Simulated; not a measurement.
**Single-point calculation of GaSb**

The run: single-point calculation of GaSb (Fm-3m, 2 atoms in the cell). Method and program: DFT, PBE, plane waves, PAW, no spin polarisation.

The structure was built on a prototype by a generator. The geometry comes from this level: r2SCAN. It belongs to a series of runs on one base structure; here: scf.occupations = methfessel_paxton 0.5.

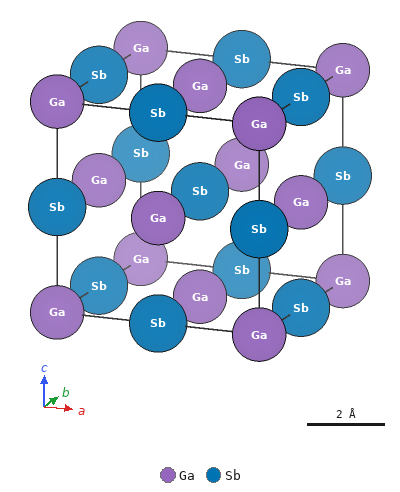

The structure (spheres-only view of the cell 4 times as large as that of the calculation, set on its symmetry axes, seen slightly off an axis).

**Input**
```yaml
crystal:
  lattice:
    - [0.0, 2.8731179487, 2.8731179487]
    - [2.8731179487, 0.0, 2.8731179487]
    - [2.8731179487, 2.8731179487, 0.0]
  atoms:
    - { symbol: Ga, position: [0.0, 0.0, 0.0] }
    - { symbol: Sb, position: [0.5, 0.5, 0.5] }
kpoints:
  mp_grid: { grid: [6, 6, 6] }
hamiltonian:
  xc: pbe
scf:
  occupations: { method: methfessel_paxton, width: 0.5 }
  n_extra_bands: 4
output:
  forces: true
  stress: true
  eigenvalues: true
```

Launch command:
```bash
dft run input.yaml --threads 4 --pin off --max-ram 3686MiB --backend cpu --events-out ev --progress --plain --runs-dir out
```

**What the program printed**
```
scf.n_extra_bands = 4 over 14 filled bands (N_el = 28.0): the run solves 18 bands
Engine: dft, aarch64-unknown-linux-gnu
Pseudopotentials: kind: paw
Pseudopotential: Ga, paw, valence charge 13, recommended cutoff 420 eV (normal), Ga.paw
Pseudopotential: Sb, paw, valence charge 15, recommended cutoff 420 eV (normal), Sb.paw
Functional definition: PBE
  parameter kappa = 0.804
  parameter beta = 0.06672455060314922
  exchange = pbe_x(kappa = kappa, mu = beta*pi^2/3)
  correlation = pbe_c(beta = beta)
Crystal: 2 atoms, lattice volume = 47.434 Å³
Basis set: ecut = 420 eV, 941 PW (Γ), exchange–correlation on 60×60×60 points (8 copies of the dense FFT grid, shifted against one another)
Bands: 18, of which v1, the nominal top of the filled ones, is band 14 counted from 1 (13 counted from 0)
Symmetry: 48 space group operations
Space group: Fm-3m (ITA 225), of the structure as read, at distance tolerance 3.6e-5 Å
k-points: 16 of 216
Non-local potential: Ga, projectors of the file, l = 0: 2, l = 1: 2, l = 2: 3, l = 3: 1
Non-local potential: Sb, projectors of the file, l = 0: 2, l = 1: 2, l = 2: 2, l = 3: 2
PAW form: soft (Blöchl's): semilocal exchange-correlation on the pseudo side does not see the compensation charge
PAW one-centre angular grid: Ga, 590 points (default); XC on 64 Gauss nodes
PAW one-centre angular grid: Sb, 590 points (default); XC on 64 Gauss nodes
Initial density: superposition of atomic densities (neutral atoms: chi_scale 0, normalization atom), corrected by the library's trained network
Initial wavefunctions: pseudopotential atomic-orbital guess
Functional: x = pbe(κ = 0.804, μ = 0.2195149727645171), c = pbe(β = 0.06672455060314922)
SCF iter   1: F=—  HF=-10267.389686 eV  |F-HF|=—  |Δ(HF+E_count)|=         —  Δρ=1.24e-3  dr2=8.62e-4  ethr=1.77e-3  ⟨swp⟩=5.1  Hψ=1285  notcnv=0
preconditioner: auto → Kerker (q_TF=auto, 2.499 Å⁻¹)  [metal: Δε(μ)=0.033 eV  Ē_g=14.666 eV  σ=0.500 eV  W_gap=0.06  n_scr=14 (ndim 8)  ℏωp=22.9 eV  f_vac=0.000  D(μ)=1.61/eV (n_scr^D=14)]
SCF iter   2: F=—  HF=-10267.388550 eV  |F-HF|=—  |Δ(HF+E_count)|=   1.14e-3  S|Δr|=    0.00e0  Δρ=9.26e-4  dr2=5.78e-4  ethr=3.08e-6  ⟨swp⟩=2.0  Hψ=624  notcnv=0
SCF iter   3: F=—  HF=-10267.388567 eV  |F-HF|=—  |Δ(HF+E_count)|=   1.70e-5  S|Δr|=    0.00e0  Δρ=4.27e-4  dr2=1.26e-4  ethr=2.06e-6  ⟨swp⟩=3.0  Hψ=518  notcnv=0
SCF iter   4: F=—  HF=-10267.388588 eV  |F-HF|=—  |Δ(HF+E_count)|=   2.07e-5  S|Δr|=    0.00e0  Δρ=2.02e-4  dr2=1.58e-5  ethr=4.51e-7  ⟨swp⟩=2.0  Hψ=431  notcnv=0
SCF iter   5: F=—  HF=-10267.388589 eV  |F-HF|=—  |Δ(HF+E_count)|=   9.41e-7  S|Δr|=    0.00e0  Δρ=2.18e-4  dr2=1.14e-5  ethr=5.65e-8  ⟨swp⟩=2.0  Hψ=422  notcnv=0
SCF iter   6: F=—  HF=-10267.388585 eV  |F-HF|=—  |Δ(HF+E_count)|=   3.45e-6  S|Δr|=    0.00e0  Δρ=2.10e-5  dr2=1.92e-7  ethr=4.09e-8  ⟨swp⟩=2.0  Hψ=512  notcnv=0
SCF iter   7: F=-10267.388586 eV  HF=-10267.388586 eV  |F-HF|=1.22e-8  |Δ(HF+E_count)|=   1.87e-7  S|Δr|=    0.00e0  Δρ=7.40e-6  dr2=2.17e-8  ethr=3.57e-10  ⟨swp⟩=5.6  Hψ=1247  notcnv=0
SCF 1 converged in 7 iterations: F = -10267.388586 eV  dr2 = 2.17e-8
  greatest PAW one-centre occupation: 0.996 electrons in one spin orbital (limit 2), on the Sb atom at site 1 (counted from 0), in its partial waves of l = 2
```

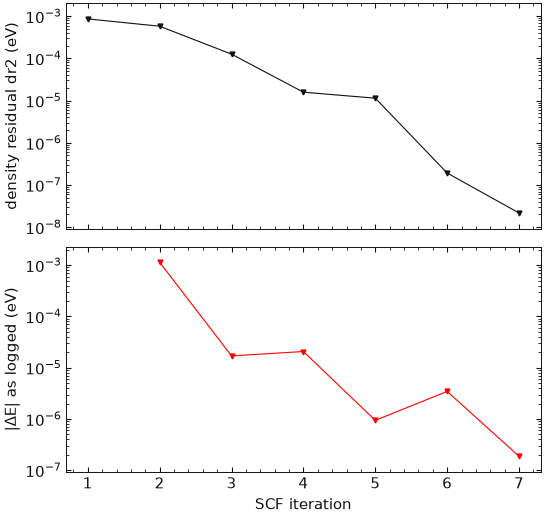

Convergence of the self-consistent field: density residual dr2 and size of the energy change against the SCF iteration. The residual falls at every step.

```
SCF converged after 7 iterations
Stability not checked: this state was not tested for a lower state beside it, because cold or Methfessel-Paxton smearing, or corrected tetrahedra, fill the levels in a way that the test cannot read (fill_not_monotonic; see scf.lower_state_search)
Free energy (F): -10267.388586 eV
Harris-Foulkes:  -10267.388586 eV  (|F-HF|=1.22e-8)
Internal energy: -10267.348996 eV  (E = F + TS)
E sigma→0 (E₀):  -10267.378688 eV
Entropy (-TS):   -0.039590 eV (-19.795 meV/atom)
Fermi energy:    10.176489 eV
--- Per-component energies (eV) ---
  E_band       = -193.972617
  E_kinetic    = 322.338129
  E_local      = -3373.693337  (includes V_loc(G=0)·N_el)
  E_nonlocal   = 785.617148
  E_hartree    = 1564.626941
  E_xc         = -207.710806
  E_vxc        = -154.393970  (∫ρ·V_xc dr)
  E_paw        = -6562.625193  (= ΣΔE_a)
  E_vpaw       = -903.089365  (= ΣTr[D̂ρ^β])
  E_aug_tail   = -0.000106  (compensation charges beyond the density's cutoff)
  E_ewald      = -2795.901772
  E_smearing   = -0.039590  (= −TS)
  E_closure    = 0.000000  (closes the sum)
  Σ components = -10267.388586   (vs F -10267.388586, Δ=0.00e0)
--- Forces (eV/Å), atoms counted from 1 ---
  atom   1  Ga    -0.00000000     0.00000000    -0.00000000
  atom   2  Sb     0.00000000    -0.00000000    -0.00000000
  max |Σ_I F_I| component: 8.30e-29 eV/Å
--- Stress (GPa, compression-positive) ---
        1.806045      -0.000000       0.000000
       -0.000000       1.806045       0.000000
       -0.000000      -0.000000       1.806045
  P = ⅓ Tr σ = 1.8060 GPa (18.060 kbar)
--- Band table (eV; the first three rows and the last of 16) ---
  k-point 0: bands = ["-18.7967", "-18.7967", "-18.7857", "-18.7857", "-18.7857", "-4.7968", "-4.7968", "-4.7789", "-4.7789", "-4.7789", "-1.9076", "9.9956", "10.1970", "10.1970", "10.1970", "16.2951", "16.2951", "16.2951"]
  k-point 1: bands = ["-18.7966", "-18.7966", "-18.7851", "-18.7840", "-18.7840", "-4.8024", "-4.8024", "-4.7796", "-4.7757", "-4.7757", "-1.5530", "7.1471", "10.1942", "10.1942", "12.0448", "14.7892", "14.7892", "15.2187"]
  k-point 2: bands = ["-18.7969", "-18.7969", "-18.7838", "-18.7801", "-18.7801", "-4.8148", "-4.8148", "-4.7817", "-4.7682", "-4.7682", "-0.5348", "4.2904", "10.3254", "10.3254", "12.4859", "13.0285", "13.0285", "13.8171"]
  k-point 15: bands = ["-18.8011", "-18.7928", "-18.7858", "-18.7776", "-18.7736", "-4.8676", "-4.8000", "-4.7828", "-4.7649", "-4.7546", "1.4069", "4.5212", "5.3730", "6.6407", "10.5497", "14.9752", "15.2477", "19.0009"]
```

**Key numbers**

- outcome: converged
- space group (tolerance 0.01 Å): Fm-3m (225)
- electrons treated: 28
- free energy: −10267.3886 eV
- Fermi energy: 10.176 eV
- band gap: none (metallic)
- pressure: 1.81 GPa
- largest force (length of the vector): under 0.001 eV/Å
- hardware: 4 threads of Arm Neoverse N1, 90 GiB of memory available, shared host
- wall time: 0.79 s (CPU time 2.1 s)
- peak memory: 0.35 GiB

Settings chosen away from the usual ones: scf.occupations = methfessel_paxton 0.5.
